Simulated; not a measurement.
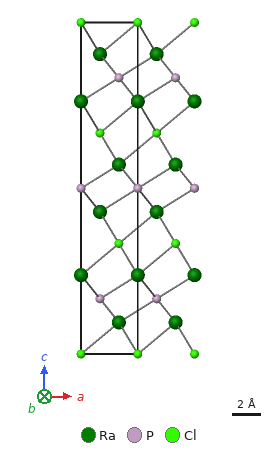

Crystalline Ra2PCl (built on the Ba2PCl-type type) (coarse preliminary run), before the relaxation. Style: ball-and-stick. Shown: the conventional cell (3 times the calculation's cell), repeated 2 × 1 × 1 with one cell outlined, along the b axis. Lengths and directions refer to the drawn axes.

Case: volume 40.014 Å^3/atom.

These are results of an electronic-structure code, DFT PBEsol, scalar-relativistic, plane waves, PAW, not measurements.

Input
```yaml
crystal:
  lattice:
    - [2.3926329387, 1.3813872712, 8.0710839731]
    - [-2.3926329387, 1.3813872712, 8.0710839731]
    - [0.0, -2.7627745424, 8.0710839731]
  atoms:
    - { symbol: Ra, position: [0.2379353623, 0.2379353623, 0.2379353623] }
    - { symbol: Ra, position: [0.7620646377, 0.7620646377, 0.7620646377] }
    - { symbol: P, position: [0.5, 0.5, 0.5] }
    - { symbol: Cl, position: [0.0, 0.0, 0.0] }
basis:
  ecutwfc: 600
  ecutrho_ratio: 5
kpoints:
  mp_grid: { grid: [4, 4, 4] }
hamiltonian:
  xc: pbesol
scf:
  occupations: { method: gaussian, width: 0.05 }
output:
  forces: true
  stress: true
  eigenvalues: true
relax:
  f_tol: 0.04
  max_steps: 40
  cell: { stress_tol: 0.4, fix: [volume] }
```

Command:
```bash
dft run input.yaml --threads 4 --pin off --max-ram 4096MiB --backend cpu --events-out ev --progress --plain --runs-dir out
```

Where does the relaxation end?

The energy falls by 9.5 meV per cell of the calculation in 2 accepted moves (3 points after the start). Largest force component: 0.21 eV/Å at the start, 0.0026 eV/Å at the end. Pressure: −1.32 GPa at the start and −1.64 GPa at the end. At 1 point the geometry stayed and the basis and grid were re-selected for the new cell (energy shift of less than 0.05 meV per cell of the calculation at most each time). The largest moves relative to the cell, 0.037 Å, are those of Ra1 and Ra2. Ra2 goes along −c. Cl and P stay in place. The drawn cell changes at constant volume: a = b 4.785 → 4.803 Å (+0.4 %), c 24.213 → 24.030 Å (−0.8 %). Near-neighbour distances that change, for instance: Ra1–Cl4 3.601 → 3.574 Å, Ra1–P3 3.257 → 3.279 Å. The space group stays R-3m (No. 166).

Step by step:

| step | E − E(0), meV/atom | largest force component, eV/Å | pressure, GPa | note |
| --- | --- | --- | --- | --- |
| 0 | 0.00 | 0.2137 | -1.32 |  |
| 1 | -0.60 | 0.1809 | -1.82 |  |
| 2 | -2.38 | 0.0023 | -1.64 |  |
| 3 | -2.38 | 0.0026 | -1.64 | same geometry, new basis |

Final geometry:

```xyz
4
Lattice="2.4017 1.3866 8.0101 -2.4017 1.3866 8.0101 0.0000 -2.7733 8.0101" Properties=species:S:1:pos:R:3 pbc="T T T"
Ra    0.0000    0.0000    5.7551
Ra    0.0000    0.0000   18.2752
P     0.0000    0.0000   12.0152
Cl    0.0000   -2.7733    8.0101
```

The PBEsol fixed-volume relaxation behind this (4 atoms in its input) took 9.1 s of wall time on 4 threads of Arm Neoverse V2, with a peak memory of 0.89 GiB. The host was shared with other jobs. The program was a development build.
